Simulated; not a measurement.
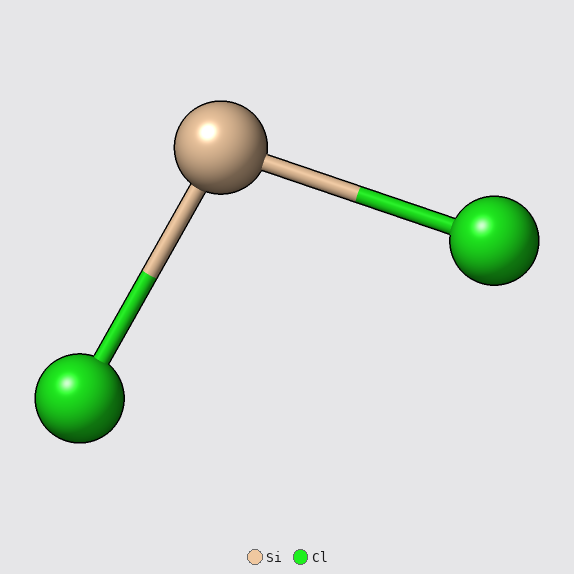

Harmonic vibrations computed with RKS PBE0-D4/def2-TZVP at a stationary point of the same level.

> Minimum or transition state?

A minimum: no imaginary frequency, and the lowest mode lies at 198 cm⁻¹.

> List the wavenumbers.

3 modes: 198, 515, 520 cm⁻¹.

Time and hardware: the PBE0-D4/def2-TZVP vibrational analysis behind this (3 atoms in its input) needed 13 s (wall time) on 2 threads of Intel Xeon Platinum 8488C. The host was shared, so the time is rough. The program was a development build.
